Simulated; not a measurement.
# CdAg2 (element-swapped structure): how the settings move a single-point run

How sensitive is a single-point run of CdAg2 (element-swapped structure) to its settings? A reference run comes first, then three runs with altered input.

Method: reference: DFT r2SCAN, plane waves, PAW, scalar-relativistic, no spin polarisation.

1 further run of the same task is left out (set aside as unsound or not needed).

### Step 1. Starting point

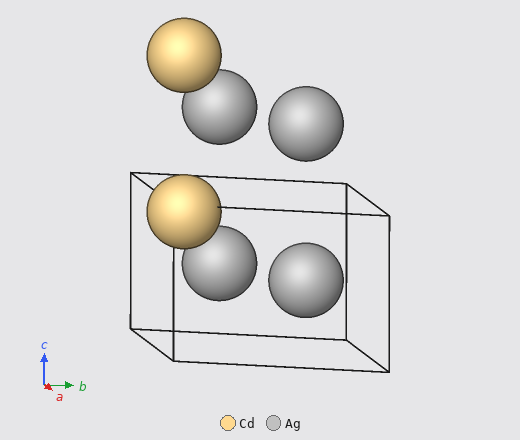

Start, viewed slightly off an axis; cadmium orange, silver light grey. 1×1×2 cells are drawn.

Coordinates:

```xyz
3
Lattice="2.3585 4.0754 0.0031 -2.3796 4.0875 -0.0040 0.0049 -0.0004 3.2787" Properties=species:S:1:pos:R:3 pbc="T T T"
Cd    2.1885    4.2066    3.1344
Ag   -0.0330    2.7711    1.6794
Ag    0.0149    5.5636    1.6415
```

### Step 2. Reference

The input, input.yaml:

```yaml
crystal:
  lattice:
    - [2.35853974, 4.07539093, 0.00306204]
    - [-2.37955888, 4.08752559, -0.00404555]
    - [0.00492852, -0.00039321, 3.2787411]
  atoms:
    - { symbol: Cd, position: [0.97925, 0.052873, 0.955114] }
    - { symbol: Ag, position: [0.333496, 0.345473, 0.512337] }
    - { symbol: Ag, position: [0.687239, 0.675962, 0.500833] }
kpoints:
  mp_grid: { grid: [5, 5, 6], shift: [0.0, 0.5, 0.0] }
magnetization:
  spin_polarized: false
scf:
  occupations: { method: fermi_dirac }
hamiltonian:
  pseudopotentials: { kind: paw }
  xc: r2scan
basis:
  ecutwfc: 500
output:
  forces: true
  stress: true
  eigenvalues: true
  write_density: true
  write_potential: true
  elf: true
  volumetric_format: npy
```

Launch:

```
dft run input.yaml --threads 1 --pin off --max-ram 2560MiB --backend cpu --events-out ev --progress --plain --runs-dir out
```

The log of the run, cut to the lines that bear on the results:

```text
Warning: RAYON_NUM_THREADS=1 ignored (pool sized by the plan → 1); use --threads N
[...]
Pseudopotentials: kind: paw
Pseudopotential: Cd, paw, valence charge 20, recommended cutoff 500 eV (meta_gga), Cd.paw
Pseudopotential: Ag, paw, valence charge 19, recommended cutoff 500 eV (meta_gga), Ag.paw
Functional definition: r2SCAN
[...]
Crystal: 3 atoms, lattice volume = 63.405 Å³
Basis set: ecut = 500 eV, 1617 PW (Γ), exchange–correlation on 144×144×96 points (64 copies of the dense FFT grid, shifted against one another)
Bands: 35, of which v1, the nominal top of the filled ones, is band 29 counted from 1 (28 counted from 0)
Symmetry: 1 space group operations
Space group: P1 (ITA 1), of the structure as read, at distance tolerance 4.0e-5 Å
k-points: 76 of 150 (time reversal used)
[...]
SCF iter   1: F=—  HF=-23475.745074 eV  |F-HF|=—  |Δ(HF+E_count)|=         —  Δρ=8.55e-3  dr2=4.44e-2  dr2_τ=9.42e-3  ethr=1.77e-3  ⟨swp⟩=5.8  Hψ=9280  notcnv=0  defer=20
[...]
SCF iter   8: F=-23475.738758 eV  HF=-23475.738758 eV  |F-HF|=1.40e-8  |Δ(HF+E_count)|=   9.31e-8  Δρ=4.60e-6  dr2=1.94e-8  dr2_τ=6.81e-10  ethr=1.72e-10  ⟨swp⟩=11.3  Hψ=16994  notcnv=0
[...]
SCF converged after 8 iterations
Free energy (F): -23475.738758 eV
[...]
E sigma→0 (E₀):  -23475.725580 eV
Entropy (-TS):   -0.026357 eV (-8.786 meV/atom)
Fermi energy:    13.798759 eV
[...]
--- Forces (eV/Å), atoms counted from 1 ---
  atom   1  Cd     0.16817535    -0.08776922     0.12283933
  atom   2  Ag     0.24518938     0.28917327    -0.04500133
  atom   3  Ag    -0.41330715    -0.20142454    -0.07781755
[...]
--- Stress (GPa, compression-positive) ---
       -2.032132       1.042208       0.366903
        1.042208      -4.098310      -0.114798
        0.366903      -0.114798     -10.471519
  P = ⅓ Tr σ = -5.5340 GPa (-55.340 kbar)
--- Band table (eV; the first three rows and the last of 76) ---
[...]
```

Wall time 19 s (1 thread of Intel Xeon 6975P-C (Granite Rapids), shared host); peak memory 0.62 GiB.

### Step 3. Changed: mp_grid.shift [0.5, 0.5, 0.5], lower_state_search light

Edit input.yaml of step 2 so:

```diff
@@ -10,3 +10,3 @@
 kpoints:
-  mp_grid: { grid: [5, 5, 6], shift: [0.0, 0.5, 0.0] }
+  mp_grid: { grid: [5, 5, 6], shift: [0.5, 0.5, 0.5] }
 magnetization:
@@ -15,2 +15,3 @@
   occupations: { method: fermi_dirac }
+  lower_state_search: light
 hamiltonian:
```

Launch:

```
dft run input.yaml --threads 1 --pin off --max-ram 2560MiB --backend cpu --events-out ev --progress --plain --runs-dir out
```

The log of the run, cut to the lines that bear on the results:

```text
Warning: RAYON_NUM_THREADS=1 ignored (pool sized by the plan → 1); use --threads N
[...]
Pseudopotentials: kind: paw
Pseudopotential: Cd, paw, valence charge 20, recommended cutoff 500 eV (meta_gga), Cd.paw
Pseudopotential: Ag, paw, valence charge 19, recommended cutoff 500 eV (meta_gga), Ag.paw
Functional definition: r2SCAN
[...]
Crystal: 3 atoms, lattice volume = 63.405 Å³
Basis set: ecut = 500 eV, 1617 PW (Γ), exchange–correlation on 144×144×96 points (64 copies of the dense FFT grid, shifted against one another)
Bands: 35, of which v1, the nominal top of the filled ones, is band 29 counted from 1 (28 counted from 0)
Symmetry: 1 space group operations
Space group: P1 (ITA 1), of the structure as read, at distance tolerance 4.0e-5 Å
k-points: 75 of 150 (time reversal used)
[...]
SCF iter   1: F=—  HF=-23475.698093 eV  |F-HF|=—  |Δ(HF+E_count)|=         —  Δρ=8.54e-3  dr2=4.49e-2  dr2_τ=9.61e-3  ethr=1.77e-3  ⟨swp⟩=5.5  Hψ=9096  notcnv=0  defer=22
[...]
SCF iter   8: F=-23475.691807 eV  HF=-23475.691807 eV  |F-HF|=8.79e-9  |Δ(HF+E_count)|=   7.36e-8  Δρ=3.94e-6  dr2=1.50e-8  dr2_τ=4.79e-10  ethr=1.72e-10  ⟨swp⟩=10.8  Hψ=15660  notcnv=0
[...]
SCF converged after 8 iterations
Free energy (F): -23475.691807 eV
[...]
E sigma→0 (E₀):  -23475.675993 eV
Entropy (-TS):   -0.031629 eV (-10.543 meV/atom)
Fermi energy:    13.770918 eV
[...]
--- Forces (eV/Å), atoms counted from 1 ---
  atom   1  Cd     0.17769324    -0.09114015     0.12491611
  atom   2  Ag     0.25888373     0.31106153    -0.04647152
  atom   3  Ag    -0.43653243    -0.21994035    -0.07843556
[...]
--- Stress (GPa, compression-positive) ---
       -2.320641       1.006445       0.403675
        1.006445      -5.081111      -0.142376
        0.403675      -0.142377      -8.878376
  P = ⅓ Tr σ = -5.4267 GPa (-54.267 kbar)
--- Band table (eV; the first three rows and the last of 75) ---
[...]
```

Wall time 20 s (1 thread of Intel Xeon 6975P-C (Granite Rapids), shared host); peak memory 0.61 GiB.

Changing the k-point mesh and search for lower states moves the energy by +15.7 meV/atom, and the largest force goes from 0.47 to 0.50 eV/Å.

### Step 4. Changed: dispersion d4

Edit input.yaml of step 2 so:

```diff
@@ -18,2 +18,3 @@
   xc: r2scan
+  dispersion: d4
 basis:
@@ -24,5 +25 @@
   eigenvalues: true
-  write_density: true
-  write_potential: true
-  elf: true
-  volumetric_format: npy
```

Launch:

```
dft run input.yaml --threads 1 --pin off --max-ram 2560MiB --backend cpu --events-out ev --progress --plain --runs-dir out
```

The log of the run, cut to the lines that bear on the results:

```text
Warning: RAYON_NUM_THREADS=1 ignored (pool sized by the plan → 1); use --threads N
[...]
Pseudopotentials: kind: paw
Pseudopotential: Cd, paw, valence charge 20, recommended cutoff 500 eV (meta_gga), Cd.paw
Pseudopotential: Ag, paw, valence charge 19, recommended cutoff 500 eV (meta_gga), Ag.paw
Functional definition: r2SCAN
[...]
Crystal: 3 atoms, lattice volume = 63.405 Å³
Basis set: ecut = 500 eV, 1617 PW (Γ), exchange–correlation on 144×144×96 points (64 copies of the dense FFT grid, shifted against one another)
Bands: 35, of which v1, the nominal top of the filled ones, is band 29 counted from 1 (28 counted from 0)
Symmetry: 1 space group operations
Space group: P1 (ITA 1), of the structure as read, at distance tolerance 4.0e-5 Å
k-points: 76 of 150 (time reversal used)
[...]
SCF iter   1: F=—  HF=-23476.212364 eV  |F-HF|=—  |Δ(HF+E_count)|=         —  Δρ=8.55e-3  dr2=4.44e-2  dr2_τ=9.42e-3  ethr=1.77e-3  ⟨swp⟩=5.8  Hψ=9280  notcnv=0  defer=20
[...]
SCF iter   8: F=-23476.206048 eV  HF=-23476.206048 eV  |F-HF|=1.40e-8  |Δ(HF+E_count)|=   9.31e-8  Δρ=4.60e-6  dr2=1.94e-8  dr2_τ=6.81e-10  ethr=1.72e-10  ⟨swp⟩=7.3  Hψ=10333  notcnv=0
[...]
SCF converged after 8 iterations
Free energy (F): -23476.206048 eV
[...]
E sigma→0 (E₀):  -23476.192869 eV
Entropy (-TS):   -0.026357 eV (-8.786 meV/atom)
Fermi energy:    13.798759 eV
[...]
--- Forces (eV/Å), atoms counted from 1 ---
  atom   1  Cd     0.16772319    -0.08762347     0.12255022
  atom   2  Ag     0.24530197     0.28898052    -0.04487877
  atom   3  Ag    -0.41296685    -0.20137693    -0.07765090
[...]
--- Stress (GPa, compression-positive) ---
       -3.117949       1.042550       0.367327
        1.042550      -5.184651      -0.114909
        0.367327      -0.114909     -11.557015
  P = ⅓ Tr σ = -6.6199 GPa (-66.199 kbar)
--- Band table (eV; the first three rows and the last of 76) ---
[...]
```

Run time: 15 s. Hardware: 1 thread of Intel Xeon 6975P-C (Granite Rapids), shared host; peak memory 0.64 GiB.

The energy moves by -155.8 meV/atom, nearly all of it the dispersion term itself (-155.8 meV/atom); that offset belongs to the model and is no gain or loss of stability; the pressure goes from -5.5 to -6.6 GPa.

### Step 5. Changing settings: dr2_threshold 1.0e-09, n_extra_bands 4, dispersion d3bjatm

Edit input.yaml of step 2 so:

```diff
@@ -15,2 +15,4 @@
   occupations: { method: fermi_dirac }
+  convergence: { dr2_threshold: 1.0e-09 }
+  n_extra_bands: 4
 hamiltonian:
@@ -18,2 +20,3 @@
   xc: r2scan
+  dispersion: d3bjatm
 basis:
```

Launch:

```
dft run input.yaml --threads 1 --pin off --max-ram 2560MiB --backend cpu --events-out ev --progress --plain --runs-dir out
```

The log of the run, cut to the lines that bear on the results:

```text
Warning: output.stress: scf.convergence.dr2_threshold = 1e-9 eV is looser than the 3e-10 eV advised for a printed stress (1e-10 eV for each atom of the cell: 3). What an SCF threshold leaves in a stress goes as its square root, and in the free energy as the threshold itself, and one [...]
Warning: RAYON_NUM_THREADS=1 ignored (pool sized by the plan → 1); use --threads N
scf.n_extra_bands = 4 over 29 filled bands (N_el = 58.0): the run solves 33 bands
[...]
Pseudopotentials: kind: paw
Pseudopotential: Cd, paw, valence charge 20, recommended cutoff 500 eV (meta_gga), Cd.paw
Pseudopotential: Ag, paw, valence charge 19, recommended cutoff 500 eV (meta_gga), Ag.paw
Functional definition: r2SCAN
[...]
Crystal: 3 atoms, lattice volume = 63.405 Å³
Basis set: ecut = 500 eV, 1617 PW (Γ), exchange–correlation on 144×144×96 points (64 copies of the dense FFT grid, shifted against one another)
Bands: 33, of which v1, the nominal top of the filled ones, is band 29 counted from 1 (28 counted from 0)
Symmetry: 1 space group operations
Space group: P1 (ITA 1), of the structure as read, at distance tolerance 4.0e-5 Å
k-points: 76 of 150 (time reversal used)
[...]
SCF iter   1: F=—  HF=-23476.276851 eV  |F-HF|=—  |Δ(HF+E_count)|=         —  Δρ=8.55e-3  dr2=4.44e-2  dr2_τ=9.42e-3  ethr=1.77e-3  ⟨swp⟩=5.3  Hψ=8250  notcnv=0
[...]
SCF iter  10: F=-23476.270556 eV  HF=-23476.270556 eV  |F-HF|=3.64e-12  |Δ(HF+E_count)|=   2.06e-9  Δρ=6.81e-7  dr2=3.37e-10  dr2_τ=1.96e-11  ethr=1.72e-12  ⟨swp⟩=6.8  Hψ=13044  notcnv=0
[...]
SCF converged after 10 iterations
Free energy (F): -23476.270556 eV
[...]
E sigma→0 (E₀):  -23476.257377 eV
Entropy (-TS):   -0.026357 eV (-8.786 meV/atom)
Fermi energy:    13.798708 eV
[...]
--- Forces (eV/Å), atoms counted from 1 ---
  atom   1  Cd     0.16732039    -0.08753982     0.12137865
  atom   2  Ag     0.24549437     0.28886803    -0.04432084
  atom   3  Ag    -0.41280973    -0.20133014    -0.07705782
[...]
--- Stress (GPa, compression-positive) ---
       -3.127626       1.043600       0.368409
        1.043600      -5.194445      -0.115190
        0.368409      -0.115190     -11.569466
  P = ⅓ Tr σ = -6.6305 GPa (-66.305 kbar)
--- Band table (eV; the first three rows and the last of 76) ---
[...]
```

It took 20 s on 1 thread of Intel Xeon 6975P-C (Granite Rapids), shared host; peak memory 0.62 GiB.

The energy moves by -177.3 meV/atom, nearly all of it the dispersion term itself (-177.3 meV/atom); that offset belongs to the model and is no gain or loss of stability; the pressure goes from -5.5 to -6.6 GPa.

### Step 6. Comparison

```
                                                          run     ending                                     energy change  pressure (GPa)  gap (eV)  force (eV/Å)  cycles  time
                                                    reference  converged                                                 0            -5.5      0.00          0.47       8  19 s
   1: mp_grid.shift [0.5, 0.5, 0.5], lower_state_search light  converged                                    +15.7 meV/atom            -5.4      0.00          0.50       8  20 s
                                             2: dispersion d4  converged  -155.8 meV/atom (offset of the dispersion model)            -6.6      0.00          0.47       8  15 s
3: dr2_threshold 1.0e-09, n_extra_bands 4, dispersion d3bjatm  converged  -177.3 meV/atom (offset of the dispersion model)            -6.6      0.00          0.47      10  20 s
```

Times don't compare one to one where runs were asked for different outputs or read a saved state (see the inputs); cycles may leave out searches for a lower state.

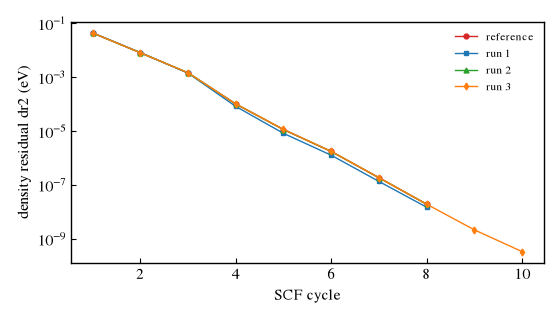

Residual by cycle in the longest SCF loop of each run; runs are numbered as in the table.

«mp_grid.shift [0.5, 0.5, 0.5], lower_state_search light» moves the energy by +15.7 meV/atom. The pressure spans -6.6 to -5.4 GPa over the reference and the converged variants.

Caveats on the reference run: its mesh is coarse for a cell with so small a gap or none; the structure is made up and not relaxed.
